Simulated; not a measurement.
# Unstable phonons of In₂O

In₂O, cubic, space group Pn3̄m (No. 224); a = 5.024 Å. Frequencies computed with PBEsol by density-functional perturbation theory on 2 × 2 × 2 wavevectors (a plane-wave cutoff of 420 eV and 8 × 8 × 8 k-points), at the computed lattice constants.

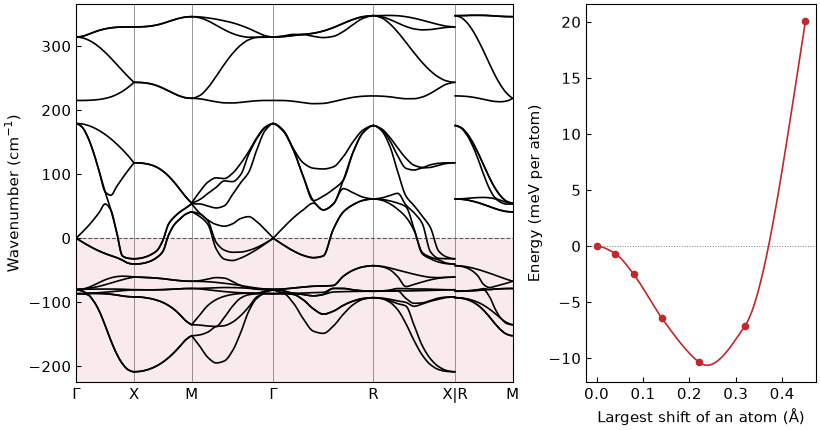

Imaginary frequencies are drawn below zero, as usual. 12 branches dip below zero; the softest mode has 209i cm⁻¹, at X. A static lattice of this kind isn't a minimum of the energy with PBEsol: displacing the atoms along the softest mode lowers it. In it O has 96 % of the kinetic energy. The right-hand panel shows the energy as the atoms are moved along this pattern in the fixed cell: it falls to −10.3 meV per atom at a shift of about 0.22 Å and then rises again, one side of a double well. Interpolated over the whole Brillouin zone, roughly 53 % of the modes are imaginary. Vibrations at finite temperature, which this calculation leaves out, can still hold such a structure together.

This is a hypothetical crystal: its structure was drawn up for calculations, not measured.

Cost of the run (DFPT phonons, PBEsol, In2O, 6 atoms, k-mesh 8×8×8, cutoff 420 eV, q-mesh 2×2×2): 2.2 min of wall time on 8 threads of Intel Xeon Platinum 8488C (Sapphire Rapids), shared host.
